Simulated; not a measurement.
# 1T-BiSBr monolayer in a perpendicular field

What dipole does a perpendicular field induce in the 1T-BiSBr monolayer, and does the gap follow? A positive field points along +c.

Main program and level: unnamed code; plane-wave DFT, PBE-D3(BJ), built-in PAW.

### Step 1. The starting structure

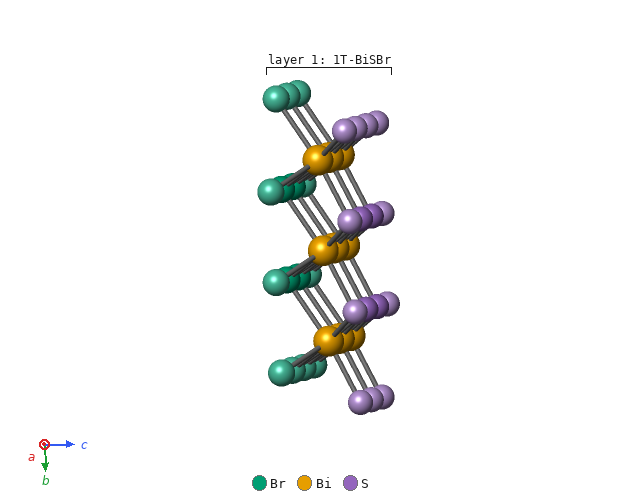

The starting structure, seen from the side, with the c axis across the page (bromine teal, bismuth orange, sulfur purple). 2×2×1 cells are drawn. Some periodic images of atoms are drawn too.

The cell holds 3 atoms: 1 Br, 1 Bi and 1 S. Cell: a = 4.156 Å, b = 4.156 Å, c = 36.800 Å, α = 90.0°, β = 90.0°, γ = 120.0°. Vacuum lies along c.

### Step 2. Relaxation

The starting cell is a guess, so the in-plane lattice and the atoms are relaxed first, with the slab cut off from its images along the normal.

File input.yaml:

```yaml
crystal:
  lattice:
    - [4.15625, 0.0, 0.0]
    - [-2.078125, 3.5994180845, 0.0]
    - [0.0, 0.0, 36.8000743248]
  atoms:
    - { symbol: Br, position: [0.6666666667, 0.3333333333, 0.4605968958] }
    - { symbol: Bi, position: [0.0, 0.0, 0.5052766157] }
    - { symbol: S, position: [0.3333333333, 0.6666666667, 0.5394031042] }
  periodic: [true, true, false]
kpoints:
  mp_grid: { grid: [12, 12, 1] }
hamiltonian:
  xc: pbe
  dispersion: d3bj
scf:
  occupations: { method: fermi_dirac, width: 0.05 }
  convergence: { dr2_threshold: 1.0e-09 }
relax:
  f_tol: 0.004
  max_steps: 90
  cell: {}
output:
  write_potential: true
  write_density: true
  volumetric_format: npy
```

On the command line:

```console
$ dft run input.yaml --threads 2 --pin off --max-ram 3072MiB --backend cpu --events-out ev --progress --plain --runs-dir out
```

Numbers of over 12 decimals in the logs are rounded to 6 here.

The program printed:

```text
Warning: relax.cell: scf.convergence.dr2_threshold = 1e-9 eV is looser than the 1.8027555014e-10 eV advised for a relaxation that steers and ends on the stress (1e-10 eV for each atom of the cell: 3, times the square of relax.cell.stress_2d_tol = 0.05 N/m over 12.9 Å (the atoms' height at the walk's start and 5 Å past either face), 3.876e-2 GPa, over a crystal's default 0.05). What an SCF threshold leaves in a stress goes as its square root, and in the free energy as the threshold itself, and one threshold admits the most on a small cell: [figures from the program's tests cut] Set scf.convergence.dr2_threshold to 1.8027555014e-10 eV or tighter. [rest of the remark cut]
Engine: dft, x86_64-unknown-linux-gnu
Pseudopotentials: kind: paw
Pseudopotential: Br, paw, valence charge 7, recommended cutoff 420 eV (normal), Br.paw
Pseudopotential: Bi, paw, valence charge 15, recommended cutoff 420 eV (normal), Bi.paw
Pseudopotential: S, paw, valence charge 6, recommended cutoff 420 eV (normal), S.paw
Functional definition: PBE
  parameter kappa = 0.804
  parameter beta = 0.066725
  exchange = pbe_x(kappa = kappa, mu = beta*pi^2/3)
  correlation = pbe_c(beta = beta)
Crystal: 3 atoms, lattice volume = 550.532 Å³
Basis set: ecut = 420 eV, 10629 PW (Γ), exchange–correlation on 60×60×500 points (8 copies of the dense FFT grid, shifted against one another)
Bands: 18, of which v1, the nominal top of the filled ones, is band 14 counted from 1 (13 counted from 0)
Symmetry: 6 space group operations
Space group: P3m1 (ITA 156), of the structure as read, at distance tolerance 8.2e-5 Å
k-points: 19 of 144 (time reversal used)
Non-local potential: Br, projectors of the file, l = 0: 2, l = 1: 2, l = 2: 2
Non-local potential: Bi, projectors of the file, l = 0: 2, l = 1: 2, l = 2: 2, l = 3: 2
Non-local potential: S, projectors of the file, l = 0: 2, l = 1: 2, l = 2: 2
PAW form: soft (Blöchl's): semilocal exchange-correlation on the pseudo side does not see the compensation charge
PAW one-centre angular grid: Br, 110 points (default); XC on 64 Gauss nodes
PAW one-centre angular grid: Bi, 590 points (default); XC on 64 Gauss nodes
PAW one-centre angular grid: S, 110 points (default); XC on 64 Gauss nodes
Initial density: superposition of atomic densities (neutral atoms: chi_scale 0, normalization atom), corrected by the library's trained network
Initial wavefunctions: pseudopotential atomic-orbital guess
Functional: x = pbe(κ = 0.804, μ = 0.219515), c = pbe(β = 0.066725)
SCF iter   1: F=—  HF=-16083.832707 eV  |F-HF|=—  |Δ(HF+E_count)|=         —  Δρ=4.55e-4  dr2=1.54e-2  ethr=1.77e-3  ⟨swp⟩=16.2  Hψ=3431  notcnv=0
preconditioner: auto → Resta (q_TF=auto, 1.661 Å⁻¹)  ε∞=1.5  [insulator: Δε(μ)=1.409 eV  Ē_g=9.800 eV  σ=0.050 eV  W_gap=1.00  n_scr=18 (ndim 8)  ℏωp=6.7 eV  f_vac=0.814  D(μ)=0.00/eV (n_scr^D=0)  ε∞_Penn≈1.5  vacuum switching on, ρ_ref=7.0e-3 e/Å³]
SCF iter   2: F=—  HF=-16083.837519 eV  |F-HF|=—  |Δ(HF+E_count)|=   4.81e-3  Δρ=1.09e-3  dr2=4.82e-2  ethr=5.49e-5  ⟨swp⟩=4.5  Hψ=1037  notcnv=0
SCF iter   3: F=—  HF=-16083.832192 eV  |F-HF|=—  |Δ(HF+E_count)|=   5.33e-3  Δρ=1.96e-4  dr2=1.20e-3  ethr=5.49e-5  ⟨swp⟩=3.4  Hψ=609  notcnv=0
SCF iter   4: F=—  HF=-16083.832460 eV  |F-HF|=—  |Δ(HF+E_count)|=   2.68e-4  Δρ=8.32e-5  dr2=4.29e-5  ethr=4.27e-6  ⟨swp⟩=2.5  Hψ=649  notcnv=0
SCF iter   5: F=—  HF=-16083.832548 eV  |F-HF|=—  |Δ(HF+E_count)|=   8.76e-5  Δρ=2.26e-5  dr2=3.71e-6  ethr=1.53e-7  ⟨swp⟩=3.6  Hψ=830  notcnv=0
SCF iter   6: F=—  HF=-16083.832556 eV  |F-HF|=—  |Δ(HF+E_count)|=   8.10e-6  Δρ=5.63e-6  dr2=2.01e-7  ethr=1.32e-8  ⟨swp⟩=3.2  Hψ=754  notcnv=0
SCF iter   7: F=—  HF=-16083.832363 eV  |F-HF|=—  |Δ(HF+E_count)|=   1.92e-4  Δρ=1.11e-6  dr2=6.17e-9  ethr=7.18e-10  ⟨swp⟩=3.1  Hψ=715  notcnv=0
SCF iter   8: F=—  HF=-16083.832363 eV  |F-HF|=—  |Δ(HF+E_count)|=   5.95e-8  Δρ=3.37e-7  dr2=1.82e-9  ethr=3.57e-12  ⟨swp⟩=13.3  Hψ=3050  notcnv=0
SCF iter   9: F=-16083.832363 eV  HF=-16083.832363 eV  |F-HF|=1.53e-10  |Δ(HF+E_count)|=  5.29e-10  Δρ=9.56e-8  dr2=8.10e-11  ethr=3.57e-12  ⟨swp⟩=10.6  Hψ=2397  notcnv=0
SCF 1 converged in 9 iterations: F = -16083.832363 eV  dr2 = 8.10e-11
  greatest PAW one-centre occupation: 0.990 electrons in one spin orbital (limit 2), on the Bi atom at site 1 (counted from 0), in its partial waves of l = 2
relax step   1: F+E_penalty+E_count = -16083.83236348 eV  Δ(F+E_penalty+E_count) = +0.000e0 eV  max|allowed force component| = 1.431e0 eV/Å  Δτ_max = 0.0000 Å  P = +1.806 N/m  Ω = 550.532 Å³  fix = [c, alpha, beta]  reactions: c +0.000 N/m  (9 SCF iters, accepted)
Crystal: 3 atoms, lattice volume = 552.175 Å³
Basis set: ecut = 420 eV, 10665 PW (Γ), exchange–correlation on 60×60×500 points (8 copies of the dense FFT grid, shifted against one another)
Initial density: handed on by an earlier stage of this run
Initial wavefunctions: those handed on with the density
iter 1 solved again at ethr=8.54e-4 eV; its pass at ethr=3.10e-3 eV (dr2=2.39e-1 eV) is discarded
SCF iter   1: F=—  HF=-16084.090131 eV  |F-HF|=—  |Δ(HF+E_count)|=         —  Δρ=2.46e-3  dr2=2.58e-1  ethr=8.54e-4  ⟨swp⟩=1.9  Hψ=2722  notcnv=0
eigensolver tolerance schedule calibrated: the retry pair's looser diagonalisation under-reported the residual by θ = 0.07 (0.13/decade); ethr = c·dr2/N_el runs at the constant in force after the calibration composes with the one it found (an armed cap, an earlier calibration), c = 6.0e-2
preconditioner: auto → Resta (q_TF=auto, 1.660 Å⁻¹)  ε∞=1.5  [insulator: Δε(μ)=1.562 eV  Ē_g=9.433 eV  σ=0.050 eV  W_gap=1.00  n_scr=18 (ndim 8)  ℏωp=6.7 eV  f_vac=0.805  D(μ)=0.00/eV (n_scr^D=0)  ε∞_Penn≈1.5  vacuum switching on, ρ_ref=6.5e-3 e/Å³]
SCF iter   2: F=—  HF=-16084.156218 eV  |F-HF|=—  |Δ(HF+E_count)|=   6.61e-2  Δρ=4.69e-3  dr2=9.98e-1  ethr=5.53e-4  ⟨swp⟩=6.5  Hψ=1193  notcnv=0  recentre
SCF iter   3: F=—  HF=-16084.056194 eV  |F-HF|=—  |Δ(HF+E_count)|=   1.00e-1  Δρ=1.19e-3  dr2=3.41e-2  ethr=5.53e-4  ⟨swp⟩=6.7  Hψ=1098  notcnv=0
SCF iter   4: F=—  HF=-16084.051161 eV  |F-HF|=—  |Δ(HF+E_count)|=   5.03e-3  Δρ=4.12e-4  dr2=9.09e-4  ethr=7.31e-5  ⟨swp⟩=4.0  Hψ=652  notcnv=0  defer=1
SCF iter   5: F=—  HF=-16084.051186 eV  |F-HF|=—  |Δ(HF+E_count)|=   2.55e-5  Δρ=9.21e-5  dr2=3.44e-5  ethr=1.95e-6  ⟨swp⟩=3.2  Hψ=747  notcnv=0
SCF iter   6: F=—  HF=-16084.051181 eV  |F-HF|=—  |Δ(HF+E_count)|=   5.05e-6  Δρ=4.21e-5  dr2=6.69e-6  ethr=7.38e-8  ⟨swp⟩=3.4  Hψ=725  notcnv=0
SCF iter   7: F=—  HF=-16084.051189 eV  |F-HF|=—  |Δ(HF+E_count)|=   7.75e-6  Δρ=5.14e-6  dr2=2.27e-7  ethr=1.43e-8  ⟨swp⟩=2.5  Hψ=564  notcnv=0
[...]
iter 1 solved again at ethr=1.77e-5 eV; its pass at ethr=3.10e-3 eV (dr2=4.95e-3 eV) is discarded
SCF iter   1: F=—  HF=-16084.074993 eV  |F-HF|=—  |Δ(HF+E_count)|=         —  Δρ=6.72e-4  dr2=4.94e-3  ethr=1.77e-5  ⟨swp⟩=3.8  Hψ=3238  notcnv=0
preconditioner: auto → Resta (q_TF=auto, 1.667 Å⁻¹)  ε∞=1.5  [insulator: Δε(μ)=1.775 eV  Ē_g=9.384 eV  σ=0.050 eV  W_gap=1.00  n_scr=18 (ndim 8)  ℏωp=6.8 eV  f_vac=0.803  D(μ)=0.00/eV (n_scr^D=0)  ε∞_Penn≈1.5  vacuum switching on, ρ_ref=6.4e-3 e/Å³]
SCF iter   2: F=—  HF=-16084.073947 eV  |F-HF|=—  |Δ(HF+E_count)|=   1.05e-3  Δρ=3.51e-4  dr2=1.86e-3  ethr=1.76e-5  ⟨swp⟩=2.1  Hψ=434  notcnv=0
SCF iter   3: F=—  HF=-16084.074166 eV  |F-HF|=—  |Δ(HF+E_count)|=   2.19e-4  Δρ=3.24e-4  dr2=4.55e-3  ethr=6.65e-6  ⟨swp⟩=3.4  Hψ=596  notcnv=0  recentre
SCF iter   4: F=—  HF=-16084.073704 eV  |F-HF|=—  |Δ(HF+E_count)|=   4.62e-4  Δρ=1.26e-4  dr2=2.80e-4  ethr=6.65e-6  ⟨swp⟩=2.1  Hψ=394  notcnv=0
SCF iter   5: F=—  HF=-16084.073690 eV  |F-HF|=—  |Δ(HF+E_count)|=   1.41e-5  Δρ=4.56e-5  dr2=8.34e-6  ethr=1.00e-6  ⟨swp⟩=2.3  Hψ=503  notcnv=0
SCF iter   6: F=—  HF=-16084.073697 eV  |F-HF|=—  |Δ(HF+E_count)|=   7.33e-6  Δρ=1.29e-5  dr2=1.60e-6  ethr=2.98e-8  ⟨swp⟩=3.5  Hψ=745  notcnv=0
SCF iter   7: F=—  HF=-16084.073506 eV  |F-HF|=—  |Δ(HF+E_count)|=   1.91e-4  Δρ=3.21e-6  dr2=4.84e-8  ethr=5.71e-9  ⟨swp⟩=2.5  Hψ=556  notcnv=0
SCF iter   8: F=—  HF=-16084.073506 eV  |F-HF|=—  |Δ(HF+E_count)|=   3.81e-8  Δρ=8.13e-7  dr2=3.49e-9  ethr=1.73e-10  ⟨swp⟩=2.9  Hψ=723  notcnv=0
SCF iter   9: F=-16084.073506 eV  HF=-16084.073506 eV  |F-HF|=2.00e-10  |Δ(HF+E_count)|=   2.35e-9  Δρ=2.29e-7  dr2=2.81e-10  ethr=3.57e-12  ⟨swp⟩=12.5  Hψ=2849  notcnv=0
SCF 3 converged in 9 iterations: F = -16084.073506 eV  dr2 = 2.81e-10
relax step   3: F+E_penalty+E_count = -16084.07350649 eV  Δ(F+E_penalty+E_count) = -2.251e-2 eV  max|allowed force component| = 6.140e-2 eV/Å  Δτ_max = 0.0514 Å  P = -0.753 N/m  Ω = 538.737 Å³  energy of the carried Pulay correction = +2.510e-4 eV  fix = [c, alpha, beta]  reactions: c -0.000 N/m  (9 SCF iters, accepted)
[...]
relax step   4: F+E_penalty+E_count = -16084.08342105 eV  Δ(F+E_penalty+E_count) = -9.915e-3 eV  max|allowed force component| = 4.356e-2 eV/Å  Δτ_max = 0.0351 Å  P = -0.123 N/m  Ω = 522.831 Å³  energy of the carried Pulay correction = +5.982e-4 eV  fix = [c, alpha, beta]  reactions: c -0.000 N/m  (10 SCF iters, accepted)
[...]
relax step   5: F+E_penalty+E_count = -16084.08372646 eV  Δ(F+E_penalty+E_count) = -3.054e-4 eV  max|allowed force component| = 8.011e-3 eV/Å  Δτ_max = 0.0051 Å  P = -0.013 N/m  Ω = 522.315 Å³  energy of the carried Pulay correction = +6.097e-4 eV  fix = [c, alpha, beta]  reactions: c -0.000 N/m  (7 SCF iters, accepted)
[...]
relax step   6: F+E_penalty+E_count = -16084.08373404 eV  Δ(F+E_penalty+E_count) = -7.584e-6 eV  max|allowed force component| = 4.607e-5 eV/Å  Δτ_max = 0.0011 Å  P = +0.000 N/m  Ω = 522.284 Å³  energy of the carried Pulay correction = +6.104e-4 eV  fix = [c, alpha, beta]  reactions: c +0.000 N/m  (6 SCF iters, accepted)
Initial wavefunctions: pseudopotential atomic-orbital guess (no wavefunctions were taken with the density)
iter 1 solved again at ethr=1.88e-6 eV; its pass at ethr=3.10e-3 eV (dr2=5.26e-4 eV) is discarded
SCF iter   1: F=—  HF=-16084.083178 eV  |F-HF|=—  |Δ(HF+E_count)|=         —  Δρ=2.18e-5  dr2=4.42e-7  ethr=1.88e-6  ⟨swp⟩=5.2  Hψ=4754  notcnv=0
eigensolver tolerance schedule: the retry pair's looser diagonalisation over-reported the residual by 1187.22 of it (diagonalisation noise at 2.57 of the residual, at the tolerance the schedule requests for it); recorded, not acted on — ethr = c·dr2/N_el stays at c = 1.0e-1
preconditioner: auto → Resta (q_TF=auto, 1.675 Å⁻¹)  ε∞=1.5  [insulator: Δε(μ)=1.866 eV  Ē_g=9.440 eV  σ=0.050 eV  W_gap=1.00  n_scr=18 (ndim 8)  ℏωp=6.9 eV  f_vac=0.801  D(μ)=0.00/eV (n_scr^D=0)  ε∞_Penn≈1.5  vacuum switching on, ρ_ref=6.5e-3 e/Å³]
SCF iter   2: F=—  HF=-16084.083132 eV  |F-HF|=—  |Δ(HF+E_count)|=   4.54e-5  Δρ=1.09e-5  dr2=1.35e-7  ethr=1.58e-9  ⟨swp⟩=4.8  Hψ=1130  notcnv=0
SCF iter   3: F=—  HF=-16084.083133 eV  |F-HF|=—  |Δ(HF+E_count)|=   2.86e-7  Δρ=5.27e-6  dr2=1.23e-6  ethr=4.84e-10  ⟨swp⟩=2.5  Hψ=650  notcnv=0  recentre
SCF iter   4: F=—  HF=-16084.083133 eV  |F-HF|=—  |Δ(HF+E_count)|=   1.21e-7  Δρ=1.55e-6  dr2=8.79e-9  ethr=4.84e-10  ⟨swp⟩=3.6  Hψ=708  notcnv=0
SCF iter   5: F=-16084.083133 eV  HF=-16084.083133 eV  |F-HF|=4.84e-10  |Δ(HF+E_count)|=   2.33e-9  Δρ=6.20e-7  dr2=6.58e-10  ethr=3.57e-12  ⟨swp⟩=14.2  Hψ=3465  notcnv=0
SCF 7 converged in 5 iterations: F = -16084.083133 eV  dr2 = 6.58e-10
relax step   7: F+E_penalty+E_count = -16084.08313255 eV  Δ(F+E_penalty+E_count) = +6.015e-4 eV  max|allowed force component| = 1.679e-4 eV/Å  Δτ_max = 0.0000 Å  P = -0.000 N/m  Ω = 522.284 Å³  fix = [c, alpha, beta]  reactions: c -0.000 N/m  stress off target by 3.40e-5 N/m on what of the cell is left free  SCF on the basis re-selected at this cell (its energy is not comparable with the rows above)  (5 SCF iters)
basis re-selected at this cell: Δ(F+E_penalty+E_count) = +6.015e-4 eV, ΔP = -0.000 N/m vs the last step (what re-selecting the basis moved, of the pressure what is left beyond the Pulay correction that the steps carried, after the strain that the cell walked since its last selection, with what the two solves' SCF thresholds leave and, on support functions, any second-order correction that the steps lacked; it is no m [...]
SCF converged after 5 iterations
Free energy (F): -16084.083133 eV
Harris-Foulkes:  -16084.083133 eV  (|F-HF|=4.84e-10)
Internal energy: -16084.083133 eV  (E = F + TS)
E sigma→0 (E₀):  -16084.083133 eV
Fermi energy:    -5.594543 eV
--- Per-component energies (eV) ---
  E_band       = -499.700077
  E_kinetic    = 539.123176
  E_local      = -40523.027063  (includes V_loc(G=0)·N_el)
  E_nonlocal   = 661.372557
  E_hartree    = 19729.787687
  E_xc         = -512.722077
  E_vxc        = -334.640217  (∫ρ·V_xc dr)
  E_paw        = -13509.412038  (= ΣΔE_a)
  E_vpaw       = -302.102756  (= ΣTr[D̂ρ^β])
  E_aug_tail   = -0.000417  (compensation charges beyond the density's cutoff)
  E_ewald      = 17531.461813
  E_disp       = -0.666771  (pairwise vdW)
  E_smearing   = -0.000000  (= −TS)
  E_closure    = 0.000000  (closes the sum)
  Σ components = -16084.083133   (vs F -16084.083133, Δ=0.00e0)
--- Forces (eV/Å), atoms counted from 1 ---
  atom   1  Br    -0.00000000    -0.00000000    -0.00006078
  atom   2  Bi    -0.00000000    -0.00000000    -0.00010700
  atom   3  S      0.00000000     0.00000000     0.00016798
  max |Σ_I F_I| component: 1.88e-7 eV/Å
--- 2D stress c σ (N/m, compression-positive) ---
       -0.000034       0.000000       0.000000
        0.000000      -0.000034       0.000000
        0.000000       0.000000      -0.000000
  P = ½ c Tr σ = -0.0000 N/m
--- Band table (eV; the first three rows and the last of 19) ---
  k-point 0: bands = [... 10 lower, -7.9002, -7.4893, -7.4893, -6.9788, -4.7403, -3.4238, -3.4238, -0.5413]
  k-point 1: bands = [... 10 lower, -8.0320, -7.7027, -7.4724, -6.7603, -4.4781, -3.4875, -3.3174, -0.3991]
  k-point 2: bands = [... 10 lower, -8.3158, -7.8740, -7.4818, -6.6114, -4.1444, -3.2905, -3.0614, -0.2110]
  k-point 18: bands = [... 10 lower, -9.6975, -8.0272, -7.8211, -6.9200, -2.9481, -2.6253, -2.1072, 1.3464]
--- Relaxed structure (6 steps of the walk, 6 accepted, 1 SCFs on fresh bases) ---
  F+E_penalty+E_count = -16084.08313255 eV   max|allowed force component| = 1.679e-4 eV/Å   (the final SCF, on the basis selected at the relaxed cell)
  cell:  # Å, volume = 522.2840 Å³
    - [4.048216, -7.996119926320818e-18, 0]
    - [-2.024108, 3.505858, 0]
    - [0, 0, 36.8000743248]
  atoms:
    - { symbol: Br, position: [0.666667, 0.333333, 0.453240] }
    - { symbol: Bi, position: [0, 0, 0.506740] }
    - { symbol: S, position: [0.333333, 0.666667, 0.545297] }
```

Run time: 72 s. Hardware: 2 threads of Intel Xeon Platinum 8259CL at 2.50GHz (Skylake/Cascade Lake), shared host; peak memory 0.78 GiB.

Step by step:

```
step  energy less that of the first step (eV)  largest force component (eV/Å)  volume (Å³)
   1                                   0.0000                          1.4307       550.53
   2                                  -0.2186                          0.0963       552.18
   3                                  -0.2411                          0.0614       538.74
   4                                  -0.2511                          0.0436       522.83
   5                                  -0.2514                          0.0080       522.31
   6                                  -0.2514                          0.0000       522.28
  7*                                  -0.2508                          0.0002       522.28
```

Relaxation steps marked * repeat the geometry before them on a plane-wave basis chosen anew for their cell, so energy and pressure can jump there.

The run keeps the 6 symmetry operations that it works with, so distortions that break them were not tested.

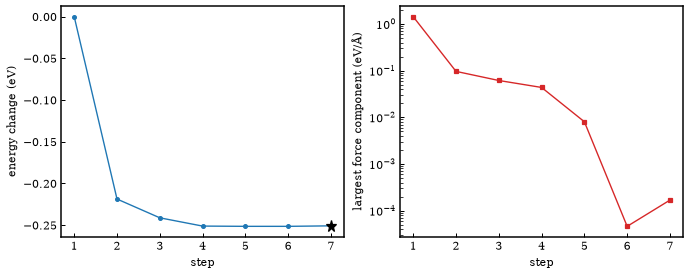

Energy and largest force along the relaxation. Stars mark steps on a basis chosen anew.

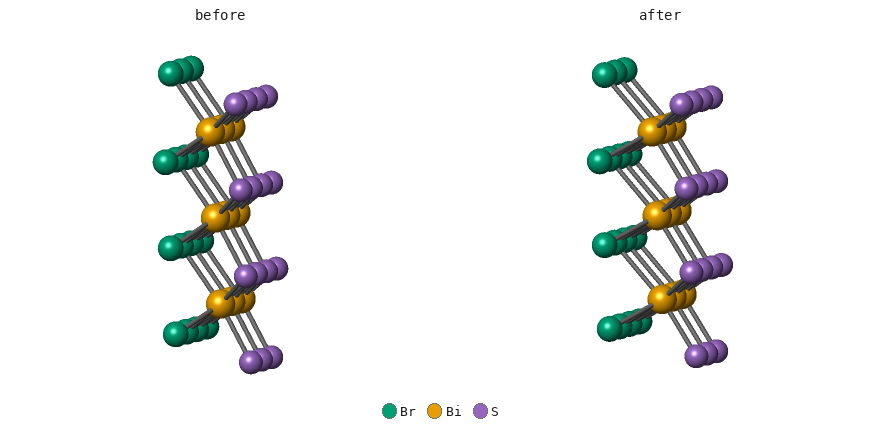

Before and after, at one scale.

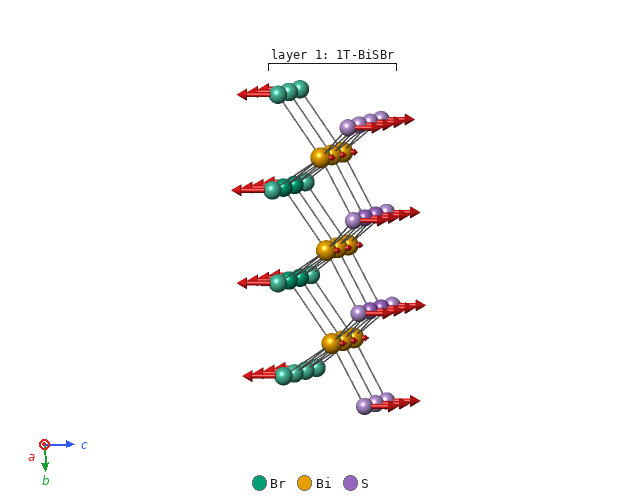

Displacements in the relaxation, exaggerated, measured against the changing cell; the longest in the cell stands for 0.27 Å. 2×2×1 cells are drawn. Some periodic images of atoms are drawn too.

```
cell as run  before  after  change
      a (Å)   4.156  4.048  -2.6 %
      b (Å)   4.156  4.048  -2.6 %
```

The atoms that moved most (Å, along periodic axes as changes of fractional coordinates times the final cell, across vacuum about the mean position):

```
atom     dx     dy      dz  length
 Br1  0.000  0.000  -0.271   0.271
  S3  0.000  0.000   0.217   0.217
 Bi2  0.000  0.000   0.054   0.054
```

The relaxed structure:

```xyz
3
Lattice="4.0482 0.0000 0.0000 -2.0241 3.5059 0.0000 0.0000 0.0000 36.8001" Properties=species:S:1:pos:R:3
Br    2.0241    1.1686   16.6793
Bi    0.0000    0.0000   18.6481
S     0.0000    2.3372   20.0670
```

Numbers from this step:

| Quantity | Value |
| --- | --- |
| gap on the k-mesh | 1.866 eV |

The lattice constant a goes from 4.156 to 4.048 Å.

(Continued in part 2 of 2.)

[Logs are printed without paths, hosts, clocks, repeated set-up lines and the standing remarks that a program may print on its own settings, such as how far it seeks lower states.]

[Hosts, paths, dates, database ids (printed as entryN), source tags and the programs' standing remarks are cut or masked in the printed files.]

[Maps of the electrostatic potential energy from the program leave out the sawtooth potential of an applied field or a dipole correction, so their vacuum need not be flat; planar profiles and work functions include it.]
